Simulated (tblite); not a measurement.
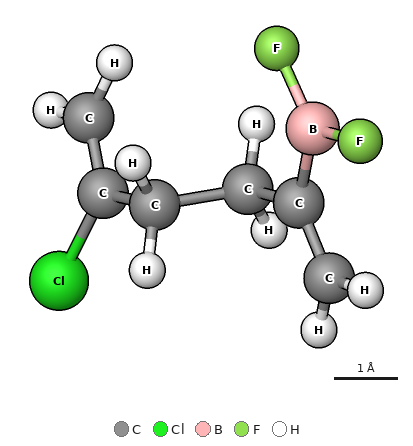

The structure as given in the input (ball-and-stick view, seen at a tilt).

Run report: C₆H₈BClF₂, geometry relaxation (part 1 of 4)

C₆H₈BClF₂, SMILES C=C(Cl)CCC(=C)B(F)F, computed with GFN2-xTB geometry optimisation, gas phase (tblite 0.8.0).

It belongs to a series of runs on one base structure; here: constitutional isomer.

What the program printed
```
step      E/eV     max force
  0    -876.19115    3.508
  1    -876.55407    2.310
  2    -876.65064    3.242
  3    -876.75956    0.725
  4    -876.78293    0.356
  5    -876.80003    0.220
  6    -876.80253    0.167
  7    -876.80650    0.139
  8    -876.80827    0.144
  9    -876.81014    0.097
 10    -876.81126    0.079
 11    -876.81223    0.080
 12    -876.81296    0.067
 13    -876.81353    0.059
 14    -876.81406    0.063
 15    -876.81466    0.063
 16    -876.81522    0.058
 17    -876.81567    0.054
 18    -876.81607    0.056
 19    -876.81657    0.071
 20    -876.81720    0.068
 21    -876.81787    0.070
 22    -876.81846    0.073
 23    -876.81901    0.072
 24    -876.81969    0.069
 25    -876.82059    0.087
 26    -876.82158    0.086
 27    -876.82256    0.080
 28    -876.82372    0.117
 29    -876.82538    0.149
 30    -876.82775    0.159
 31    -876.83091    0.178
 32    -876.83472    0.152
 33    -876.83897    0.164
 34    -876.84325    0.147
 35    -876.84656    0.154
 36    -876.84873    0.146
 37    -876.84914    0.175
 38    -876.85127    0.144
 39    -876.85235    0.090
 40    -876.85404    0.054
 41    -876.85515    0.064
 42    -876.85631    0.070
 43    -876.85725    0.070
 44    -876.85806    0.074
 45    -876.85888    0.071
 46    -876.86000    0.089
 47    -876.86125    0.100
 48    -876.86228    0.073
 49    -876.86295    0.060
 50    -876.86346    0.061
 51    -876.86402    0.077
 52    -876.86469    0.082
 53    -876.86532    0.058
 54    -876.86574    0.055
 55    -876.86601    0.056
 56    -876.86624    0.038
 57    -876.86649    0.027
 58    -876.86663    0.025
 59    -876.86679    0.026
 60    -876.86692    0.027
 61    -876.86706    0.026
 62    -876.86719    0.021
 63    -876.86729    0.017
 64    -876.86735    0.016
 65    -876.86741    0.015
 66    -876.86747    0.013
 67    -876.86753    0.016
 68    -876.86759    0.016
 69    -876.86762    0.015
 70    -876.86765    0.011
 71    -876.86768    0.011
 72    -876.86771    0.010
```

Trajectory as extended XYZ (Å, eV, eV/Å), 45 of the 73 frames kept, from step=0 to step=72
```
18
Properties=species:S:1:pos:R:3:forces:R:3 step=0 energy=-876.19115
C     2.6559    0.9114   -1.0450   -0.6140  -0.5620   0.0100
C     1.9894   -0.2484   -1.0331    0.6250   0.8700  -0.1440
Cl    2.8982   -1.7501   -1.2734   -0.6480   0.5780   0.1760
C     0.5021   -0.3013   -0.8303   -0.0960  -1.0140   0.0130
C     0.1257    0.0253    0.6337    0.2990   0.5210   0.2410
C    -1.3732   -0.0600    0.8212   -0.2170   0.5940  -0.1330
C    -1.9364   -1.2186    1.1731   -0.2660  -0.2610   0.1180
B    -2.2602    1.2126    0.5495   -1.1880   1.4560  -0.4620
F    -3.6970    1.1385    0.7048    3.4250   0.5920  -0.4720
F    -1.6651    2.4440    0.1120   -1.7670  -2.6980   1.0310
H     2.1143    1.8504   -0.9100    0.3430  -0.4710  -0.0860
H     3.7171    0.9386   -1.1997    0.0470   0.1510   0.0420
H     0.0025    0.4013   -1.5114    0.1670  -0.1440   0.2120
H     0.1447   -1.3325   -1.0661    0.1290   0.6940   0.1400
H     0.6405   -0.6674    1.3192   -0.2190   0.1040  -0.3150
H     0.4769    1.0513    0.8943   -0.2400  -0.6290  -0.2930
H    -1.3305   -2.1044    1.3468   -0.2090   0.1990  -0.0130
H    -3.0136   -1.3175    1.3028    0.4290   0.0210  -0.0640
18
Properties=species:S:1:pos:R:3:forces:R:3 step=2 energy=-876.65064
C     2.6560    0.9156   -1.0466   -0.3880  -1.0400  -0.0500
C     1.9903   -0.2425   -1.0380    0.3600   0.8470  -0.0080
Cl    2.8704   -1.7254   -1.2657   -0.2680   0.0810   0.0730
C     0.5064   -0.3242   -0.8266    0.0360   0.4910   0.2020
C     0.1290    0.0361    0.6370   -0.4970  -0.3600  -0.2470
C    -1.3889   -0.0454    0.8194    0.2710   0.3250  -0.1380
C    -1.9357   -1.2099    1.1718   -0.0290  -0.0500   0.0270
B    -2.2943    1.2494    0.5356    1.9860  -2.5120   0.5060
F    -3.5621    1.1685    0.6843   -1.7840   0.3830   0.0750
F    -1.7403    2.3423    0.1519    0.2380   1.5430  -0.4710
H     2.1275    1.8316   -0.9134   -0.0920   0.2860   0.0210
H     3.7125    0.9451   -1.1968    0.2420   0.1110  -0.0020
H     0.0111    0.3916   -1.5001    0.1190  -0.1590   0.1540
H     0.1473   -1.3139   -1.0616   -0.1310  -0.3190  -0.0040
H     0.6313   -0.6636    1.3072   -0.1010  -0.0440  -0.0160
H     0.4701    1.0327    0.8824    0.0860   0.2440  -0.0930
H    -1.3384   -2.0976    1.3468   -0.0860   0.1670  -0.0060
H    -3.0010   -1.3175    1.3006    0.0380   0.0070  -0.0240
18
Properties=species:S:1:pos:R:3:forces:R:3 step=3 energy=-876.75956
C     2.6521    0.9060   -1.0467    0.1720   0.1740  -0.0430
C     1.9939   -0.2354   -1.0375   -0.1950  -0.0760   0.0120
Cl    2.8713   -1.7275   -1.2660   -0.3080   0.1370   0.0840
C     0.5060   -0.3184   -0.8255    0.0410   0.0730   0.1070
C     0.1250    0.0324    0.6349   -0.1640  -0.0510  -0.0880
C    -1.3848   -0.0441    0.8184    0.1630  -0.1090  -0.0190
C    -1.9364   -1.2119    1.1724    0.0240   0.1320  -0.0240
B    -2.2753    1.2261    0.5410    0.3870  -0.6060   0.0900
F    -3.5909    1.1681    0.6871    0.3280   0.3850  -0.1330
F    -1.7301    2.3654    0.1439   -0.4550  -0.0930   0.0900
H     2.1253    1.8359   -0.9129    0.0680  -0.0270  -0.0210
H     3.7151    0.9453   -1.1971    0.0300   0.0860   0.0250
H     0.0110    0.3915   -1.5002    0.0840  -0.0970   0.1140
H     0.1461   -1.3182   -1.0621   -0.0180  -0.0410   0.0370
H     0.6315   -0.6643    1.3084   -0.1340  -0.0230  -0.0680
H     0.4714    1.0364    0.8829   -0.0060   0.0000  -0.1400
H    -1.3383   -2.0970    1.3468   -0.0650   0.1230   0.0020
H    -3.0019   -1.3175    1.3006    0.0480   0.0120  -0.0230
18
Properties=species:S:1:pos:R:3:forces:R:3 step=5 energy=-876.80003
C     2.6566    0.9085   -1.0491   -0.0110  -0.0020  -0.0130
C     1.9886   -0.2310   -1.0370    0.0230   0.1290   0.0460
Cl    2.8511   -1.7188   -1.2605   -0.1590  -0.0700   0.0460
C     0.5069   -0.3187   -0.8200   -0.0390  -0.0130  -0.0160
C     0.1198    0.0309    0.6316    0.1370  -0.0400   0.0060
C    -1.3764   -0.0501    0.8170    0.1570  -0.0900  -0.0360
C    -1.9355   -1.2068    1.1718   -0.0560  -0.2040   0.0610
B    -2.2547    1.1968    0.5441   -0.0630   0.1140  -0.0490
F    -3.5681    1.1905    0.6792    0.0190   0.0280  -0.0040
F    -1.7586    2.3553    0.1509   -0.0120   0.0390  -0.0030
H     2.1299    1.8345   -0.9143    0.0210   0.0930  -0.0110
H     3.7183    0.9509   -1.1958    0.0690   0.0420   0.0010
H     0.0159    0.3862   -1.4935   -0.0330   0.0340  -0.0080
H     0.1456   -1.3182   -1.0592    0.0110  -0.0420   0.0370
H     0.6228   -0.6655    1.3034   -0.0420  -0.0680   0.0140
H     0.4700    1.0344    0.8735   -0.0140   0.0290  -0.0890
H    -1.3423   -2.0899    1.3471    0.0210  -0.0290   0.0370
H    -2.9985   -1.3163    1.2990   -0.0300   0.0510  -0.0190
18
Properties=species:S:1:pos:R:3:forces:R:3 step=7 energy=-876.80650
C     2.6584    0.9117   -1.0504    0.0460   0.0930   0.0000
C     1.9876   -0.2245   -1.0341   -0.0090  -0.0250  -0.0080
Cl    2.8367   -1.7217   -1.2563   -0.1130  -0.0380   0.0460
C     0.5054   -0.3190   -0.8202    0.0290   0.0110  -0.0360
C     0.1263    0.0282    0.6310   -0.0410  -0.0240   0.0030
C    -1.3689   -0.0593    0.8155   -0.1110   0.0780  -0.0320
C    -1.9362   -1.2132    1.1737    0.0310  -0.0030  -0.0060
B    -2.2524    1.1956    0.5422    0.0380  -0.0090  -0.0220
F    -3.5644    1.1964    0.6777   -0.0340  -0.0370   0.0180
F    -1.7639    2.3576    0.1515    0.0660   0.0360  -0.0120
H     2.1326    1.8400   -0.9154    0.0470   0.0500  -0.0210
H     3.7226    0.9546   -1.1953   -0.0120   0.0230   0.0090
H     0.0144    0.3873   -1.4926   -0.0490   0.0130   0.0030
H     0.1464   -1.3210   -1.0563    0.0310  -0.0040   0.0160
H     0.6194   -0.6707    1.3039    0.0610  -0.0670   0.0380
H     0.4691    1.0359    0.8660    0.0090  -0.0060  -0.0420
H    -1.3412   -2.0921    1.3501    0.0160  -0.1130   0.0620
H    -3.0006   -1.3130    1.2975   -0.0060   0.0220  -0.0150
18
Properties=species:S:1:pos:R:3:forces:R:3 step=8 energy=-876.80827
C     2.6597    0.9144   -1.0507   -0.0020   0.0040   0.0050
C     1.9873   -0.2226   -1.0332    0.0290   0.0230  -0.0300
Cl    2.8299   -1.7237   -1.2541   -0.0890  -0.0200   0.0460
C     0.5053   -0.3190   -0.8211    0.0250   0.0270  -0.0170
C     0.1282    0.0269    0.6309   -0.0880  -0.0220   0.0080
C    -1.3681   -0.0610    0.8143   -0.1420   0.0250  -0.0040
C    -1.9361   -1.2161    1.1745    0.0710   0.0980  -0.0390
B    -2.2515    1.1959    0.5409    0.0260  -0.0170  -0.0170
F    -3.5643    1.1973    0.6776    0.0030  -0.0410   0.0130
F    -1.7639    2.3594    0.1512    0.0610   0.0000  -0.0030
H     2.1343    1.8431   -0.9162    0.0470   0.0450  -0.0230
H     3.7239    0.9563   -1.1951   -0.0120   0.0200   0.0090
H     0.0128    0.3882   -1.4924   -0.0430  -0.0050   0.0130
H     0.1473   -1.3220   -1.0550    0.0350   0.0090   0.0020
H     0.6194   -0.6738    1.3049    0.0600  -0.0300   0.0130
H     0.4690    1.0364    0.8627    0.0140  -0.0310  -0.0220
H    -1.3404   -2.0951    1.3523   -0.0080  -0.0900   0.0580
H    -3.0015   -1.3113    1.2967    0.0140   0.0030  -0.0130
18
Properties=species:S:1:pos:R:3:forces:R:3 step=10 energy=-876.81126
C     2.6618    0.9189   -1.0512   -0.0160  -0.0340   0.0030
C     1.9876   -0.2177   -1.0332   -0.0110   0.0310  -0.0280
Cl    2.8136   -1.7279   -1.2477   -0.0220   0.0000   0.0370
C     0.5057   -0.3176   -0.8227   -0.0190   0.0260   0.0280
C     0.1273    0.0234    0.6314   -0.0440  -0.0040   0.0000
C    -1.3706   -0.0627    0.8118    0.0050  -0.0100   0.0070
C    -1.9339   -1.2188    1.1747    0.0090   0.0290  -0.0120
B    -2.2496    1.1962    0.5378   -0.0060  -0.0080  -0.0070
F    -3.5626    1.1972    0.6779    0.0180  -0.0270   0.0030
F    -1.7614    2.3613    0.1512    0.0490  -0.0400   0.0060
H     2.1398    1.8504   -0.9188    0.0380   0.0180  -0.0250
H     3.7259    0.9603   -1.1941    0.0000   0.0080   0.0070
H     0.0080    0.3890   -1.4913   -0.0300  -0.0190   0.0170
H     0.1508   -1.3231   -1.0530    0.0400   0.0310  -0.0260
H     0.6214   -0.6795    1.3061    0.0020   0.0500  -0.0500
H     0.4692    1.0349    0.8560    0.0050  -0.0600   0.0240
H    -1.3406   -2.1027    1.3587   -0.0640   0.0380   0.0250
H    -3.0013   -1.3086    1.2946    0.0470  -0.0270  -0.0090
18
Properties=species:S:1:pos:R:3:forces:R:3 step=11 energy=-876.81223
C     2.6623    0.9199   -1.0512   -0.0110  -0.0250  -0.0030
C     1.9872   -0.2159   -1.0342   -0.0300   0.0310  -0.0060
Cl    2.8078   -1.7292   -1.2446   -0.0010   0.0030   0.0310
C     0.5055   -0.3164   -0.8224   -0.0330   0.0150   0.0180
C     0.1253    0.0222    0.6316    0.0170   0.0060  -0.0130
C    -1.3719   -0.0625    0.8110    0.0600  -0.0250   0.0070
C    -1.9329   -1.2188    1.1744   -0.0240  -0.0130   0.0070
B    -2.2490    1.1959    0.5366   -0.0120  -0.0030  -0.0030
F    -3.5616    1.1962    0.6782    0.0070  -0.0140  -0.0020
F    -1.7591    2.3606    0.1513    0.0400  -0.0380   0.0040
H     2.1427    1.8531   -0.9204    0.0260   0.0100  -0.0230
H     3.7263    0.9618   -1.1935    0.0120  -0.0020   0.0040
H     0.0056    0.3887   -1.4904   -0.0290  -0.0090   0.0100
H     0.1532   -1.3224   -1.0531    0.0310   0.0210  -0.0310
H     0.6225   -0.6800    1.3052   -0.0180   0.0470  -0.0490
H     0.4695    1.0326    0.8547    0.0020  -0.0320   0.0390
H    -1.3425   -2.1043    1.3616   -0.0520   0.0590   0.0160
H    -2.9997   -1.3086    1.2937    0.0160  -0.0300  -0.0060
18
Properties=species:S:1:pos:R:3:forces:R:3 step=13 energy=-876.81353
C     2.6630    0.9210   -1.0516    0.0030   0.0000  -0.0120
C     1.9847   -0.2126   -1.0355   -0.0130   0.0170   0.0170
Cl    2.8001   -1.7305   -1.2387    0.0140   0.0160   0.0240
C     0.5039   -0.3141   -0.8218   -0.0160   0.0030  -0.0300
C     0.1238    0.0212    0.6309    0.0490   0.0150  -0.0150
C    -1.3713   -0.0635    0.8104    0.0300  -0.0160   0.0030
C    -1.9327   -1.2188    1.1742   -0.0320  -0.0130   0.0160
B    -2.2480    1.1946    0.5351    0.0060  -0.0150   0.0050
F    -3.5602    1.1943    0.6784    0.0020   0.0050  -0.0100
F    -1.7538    2.3579    0.1516    0.0180  -0.0260   0.0000
H     2.1480    1.8570   -0.9237    0.0050   0.0040  -0.0190
H     3.7272    0.9633   -1.1925    0.0130  -0.0240   0.0020
H     0.0005    0.3881   -1.4889   -0.0340   0.0190  -0.0090
H     0.1577   -1.3207   -1.0550    0.0000  -0.0070  -0.0280
H     0.6232   -0.6788    1.3018   -0.0030  -0.0130  -0.0060
H     0.4701    1.0287    0.8552    0.0050   0.0360   0.0470
H    -1.3471   -2.1041    1.3664    0.0060   0.0150   0.0160
H    -2.9977   -1.3100    1.2921   -0.0520  -0.0160  -0.0020
18
Properties=species:S:1:pos:R:3:forces:R:3 step=15 energy=-876.81466
C     2.6639    0.9222   -1.0528    0.0170   0.0300  -0.0130
C     1.9817   -0.2086   -1.0356    0.0160  -0.0120  -0.0010
Cl    2.7941   -1.7303   -1.2314    0.0190   0.0280   0.0220
C     0.5012   -0.3115   -0.8236    0.0130   0.0100  -0.0370
C     0.1255    0.0213    0.6294   -0.0110   0.0050   0.0180
C    -1.3691   -0.0660    0.8103   -0.0480   0.0030   0.0050
C    -1.9347   -1.2192    1.1752   -0.0060   0.0080   0.0110
B    -2.2465    1.1919    0.5341    0.0240  -0.0250   0.0070
F    -3.5586    1.1930    0.6777    0.0120   0.0130  -0.0150
F    -1.7476    2.3535    0.1519    0.0000  -0.0100  -0.0040
H     2.1532    1.8610   -0.9284   -0.0060   0.0020  -0.0190
H     3.7290    0.9627   -1.1914    0.0000  -0.0380   0.0030
H    -0.0068    0.3892   -1.4882   -0.0230   0.0290  -0.0190
H     0.1617   -1.3196   -1.0589   -0.0270  -0.0060  -0.0150
H     0.6239   -0.6790    1.2983    0.0290  -0.0530   0.0190
H     0.4710    1.0278    0.8594    0.0020   0.0400   0.0230
H    -1.3507   -2.1028    1.3721    0.0350  -0.0320   0.0200
H    -3.0000   -1.3125    1.2905   -0.0460   0.0090  -0.0050
18
Properties=species:S:1:pos:R:3:forces:R:3 step=16 energy=-876.81522
C     2.6647    0.9232   -1.0539    0.0140   0.0290  -0.0120
C     1.9804   -0.2063   -1.0356    0.0180  -0.0120  -0.0160
Cl    2.7915   -1.7295   -1.2268    0.0240   0.0270   0.0200
C     0.4999   -0.3098   -0.8256    0.0140   0.0160  -0.0140
C     0.1266    0.0216    0.6290   -0.0380  -0.0080   0.0300
C    -1.3685   -0.0675    0.8103   -0.0560  -0.0010   0.0100
C    -1.9363   -1.2196    1.1761    0.0060   0.0030   0.0110
B    -2.2452    1.1901    0.5338    0.0200  -0.0160   0.0030
F    -3.5575    1.1926    0.6769    0.0140   0.0150  -0.0150
F    -1.7442    2.3507    0.1519   -0.0040   0.0000  -0.0060
H     2.1558    1.8633   -0.9315   -0.0090   0.0040  -0.0210
H     3.7301    0.9613   -1.1907   -0.0020  -0.0380   0.0040
H    -0.0115    0.3905   -1.4884   -0.0050   0.0230  -0.0160
H     0.1632   -1.3192   -1.0615   -0.0330   0.0110  -0.0070
H     0.6249   -0.6803    1.2967    0.0310  -0.0480   0.0120
H     0.4716    1.0285    0.8624   -0.0060   0.0110   0.0040
H    -1.3519   -2.1027    1.3757    0.0280  -0.0340   0.0180
H    -3.0024   -1.3138    1.2895   -0.0160   0.0190  -0.0060
18
Properties=species:S:1:pos:R:3:forces:R:3 step=18 energy=-876.81607
C     2.6660    0.9255   -1.0561   -0.0050  -0.0010  -0.0080
C     1.9796   -0.2030   -1.0365   -0.0060   0.0130  -0.0170
Cl    2.7897   -1.7269   -1.2192    0.0300   0.0130   0.0160
C     0.4983   -0.3066   -0.8285   -0.0060   0.0160   0.0300
C     0.1266    0.0212    0.6300   -0.0240  -0.0280   0.0150
C    -1.3695   -0.0700    0.8111   -0.0010  -0.0170   0.0170
C    -1.9385   -1.2211    1.1785    0.0100  -0.0220   0.0130
B    -2.2430    1.1873    0.5333   -0.0030   0.0120  -0.0070
F    -3.5552    1.1929    0.6749    0.0020   0.0140  -0.0130
F    -1.7395    2.3468    0.1516   -0.0010   0.0100  -0.0090
H     2.1589    1.8667   -0.9371   -0.0050   0.0090  -0.0230
H     3.7318    0.9572   -1.1896    0.0050  -0.0210   0.0020
H    -0.0178    0.3937   -1.4894    0.0310   0.0080   0.0060
H     0.1634   -1.3175   -1.0656   -0.0290   0.0440   0.0050
H     0.6274   -0.6842    1.2947    0.0030  -0.0090  -0.0170
H     0.4716    1.0292    0.8670   -0.0260  -0.0480  -0.0140
H    -1.3524   -2.1036    1.3815   -0.0050  -0.0090   0.0100
H    -3.0063   -1.3145    1.2878    0.0300   0.0170  -0.0030
18
Properties=species:S:1:pos:R:3:forces:R:3 step=20 energy=-876.81720
C     2.6675    0.9288   -1.0598   -0.0230  -0.0280  -0.0070
C     1.9778   -0.1980   -1.0389   -0.0300   0.0240   0.0180
Cl    2.7904   -1.7221   -1.2081    0.0190   0.0020   0.0110
C     0.4960   -0.3011   -0.8299   -0.0200  -0.0020   0.0290
C     0.1245    0.0182    0.6326    0.0320  -0.0280  -0.0290
C    -1.3715   -0.0743    0.8136    0.0630  -0.0130   0.0080
C    -1.9401   -1.2247    1.1826    0.0050  -0.0250   0.0080
B    -2.2400    1.1845    0.5321   -0.0210   0.0260  -0.0120
F    -3.5522    1.1947    0.6709   -0.0170   0.0090  -0.0100
F    -1.7337    2.3427    0.1503    0.0090   0.0080  -0.0090
H     2.1624    1.8718   -0.9466    0.0120   0.0080  -0.0270
H     3.7343    0.9498   -1.1879    0.0000   0.0120  -0.0020
H    -0.0230    0.3987   -1.4901    0.0510   0.0140   0.0330
H     0.1605   -1.3113   -1.0703   -0.0210   0.0400   0.0060
H     0.6313   -0.6907    1.2909   -0.0320   0.0170  -0.0290
H     0.4693    1.0262    0.8716   -0.0290  -0.0610  -0.0040
H    -1.3531   -2.1063    1.3901   -0.0320   0.0080   0.0040
H    -3.0090   -1.3138    1.2854    0.0350  -0.0100   0.0140
18
Properties=species:S:1:pos:R:3:forces:R:3 step=21 energy=-876.81787
C     2.6681    0.9306   -1.0624   -0.0240  -0.0260  -0.0060
C     1.9759   -0.1944   -1.0402   -0.0230   0.0100   0.0380
Cl    2.7910   -1.7188   -1.2003    0.0060   0.0000   0.0080
C     0.4942   -0.2974   -0.8302   -0.0130  -0.0130   0.0070
C     0.1234    0.0154    0.6336    0.0460  -0.0180  -0.0410
C    -1.3718   -0.0775    0.8155    0.0600   0.0010  -0.0050
C    -1.9408   -1.2272    1.1854    0.0050  -0.0090   0.0010
B    -2.2383    1.1829    0.5310   -0.0190   0.0180  -0.0090
F    -3.5506    1.1962    0.6680   -0.0200   0.0050  -0.0090
F    -1.7297    2.3402    0.1493    0.0110   0.0010  -0.0080
H     2.1651    1.8755   -0.9537    0.0200   0.0060  -0.0280
H     3.7358    0.9453   -1.1869   -0.0130   0.0280  -0.0060
H    -0.0252    0.4024   -1.4897    0.0480   0.0310   0.0400
H     0.1581   -1.3062   -1.0733   -0.0210   0.0160   0.0000
H     0.6332   -0.6947    1.2877   -0.0360   0.0090  -0.0200
H     0.4671    1.0226    0.8745   -0.0160  -0.0370   0.0090
H    -1.3543   -2.1082    1.3960   -0.0340   0.0020   0.0020
H    -3.0099   -1.3136    1.2842    0.0210  -0.0240   0.0260
18
Properties=species:S:1:pos:R:3:forces:R:3 step=23 energy=-876.81901
C     2.6683    0.9331   -1.0670   -0.0080   0.0040  -0.0020
C     1.9717   -0.1887   -1.0401    0.0190  -0.0320   0.0410
Cl    2.7913   -1.7134   -1.1865   -0.0140  -0.0050   0.0100
C     0.4909   -0.2920   -0.8308    0.0150  -0.0170  -0.0300
C     0.1234    0.0101    0.6333    0.0080   0.0090  -0.0100
C    -1.3704   -0.0826    0.8179   -0.0140   0.0180  -0.0250
C    -1.9413   -1.2308    1.1897    0.0070   0.0270  -0.0090
B    -2.2359    1.1805    0.5288    0.0040  -0.0110  -0.0010
F    -3.5486    1.1988    0.6627   -0.0030  -0.0030  -0.0090
F    -1.7223    2.3360    0.1471    0.0060  -0.0100  -0.0050
H     2.1712    1.8820   -0.9671    0.0150   0.0030  -0.0270
H     3.7372    0.9397   -1.1854   -0.0280   0.0360  -0.0120
H    -0.0266    0.4108   -1.4867    0.0260   0.0620   0.0270
H     0.1531   -1.2975   -1.0786   -0.0240  -0.0320  -0.0200
H     0.6348   -0.7016    1.2816   -0.0140  -0.0310   0.0120
H     0.4632    1.0151    0.8797    0.0240   0.0240   0.0230
H    -1.3584   -2.1117    1.4062   -0.0140  -0.0160  -0.0010
H    -3.0103   -1.3147    1.2837   -0.0050  -0.0270   0.0390
```

Cost: the GFN2-xTB geometry optimisation behind this (18 atoms in its input) needed 1 s (wall time) on one thread of Arm Neoverse N1, with a peak memory of 0.18 GiB. The host was shared with other jobs, which can slow a run.
